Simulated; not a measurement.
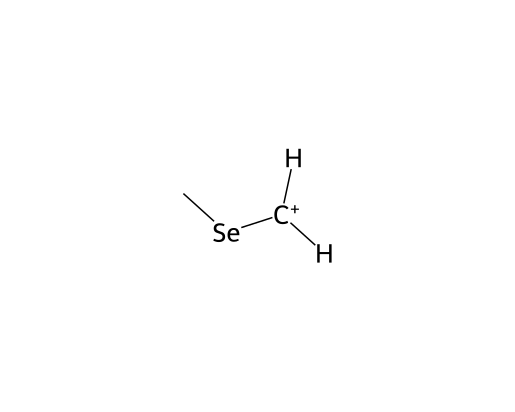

The species has charge +1 and is a spin singlet. Computed geometry: PBE0-D4/def2-TZVP optimisation. No frequency run is at hand to confirm it as a minimum. Level of theory: RKS PBE0-D4/def2-TZVPP.

Question: What is the dispersion correction?

Answer: −9.1 kJ/mol.

Question: What is the HOMO–LUMO gap?

Answer: 5.90 eV.

Question: What is the HOMO energy (Kohn–Sham orbital)?

Answer: −14.87 eV.

Time and hardware: the PBE0-D4/def2-TZVPP run behind this (8 atoms in its input) needed 2.4 s on 2 threads of Arm Neoverse V2. The host was shared, so the time is rough. The program was a development build.
